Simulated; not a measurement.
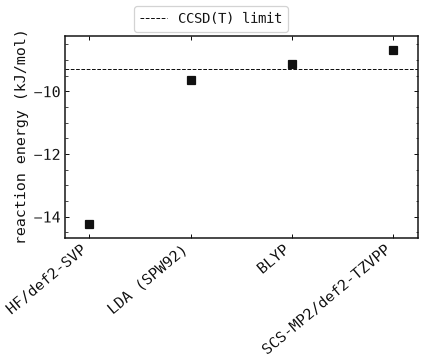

Electronic reaction energy of CH₅PSSi (P[SiH]1CS1) + CH₇NSi (C[SiH2]N) → CH₇PSi (C[SiH2]P) + CH₅NSSi (N[SiH]1CS1) (SMILES in brackets) at several levels (functionals in def2-TZVPP unless a basis is named), isolated molecules at PBE0-D4 triple-zeta geometries, minima by their frequencies, no zero-point or thermal terms. The line is frozen-core CCSD(T) at the basis limit (MP2 extrapolated from triple and quadruple zeta, plus CCSD(T) less MP2 in a smaller set). The distance of HF/def2-SVP and SCS-MP2/def2-TZVPP to the limit includes basis error.

What range do the values span, the line included?

Answer. From −14.2 kJ/mol (HF/def2-SVP) to −8.7 kJ/mol (SCS-MP2/def2-TZVPP).

Give the values.

Answer.
| level | kJ/mol | less CCSD(T) limit |
| --- | --- | --- |
| HF/def2-SVP | −14.2 | −5.0 |
| LDA (SPW92) | −9.6 | −0.4 |
| BLYP | −9.1 | 0.1 |
| SCS-MP2/def2-TZVPP | −8.7 | 0.6 |
| CCSD(T) limit | −9.3 | 0.0 |
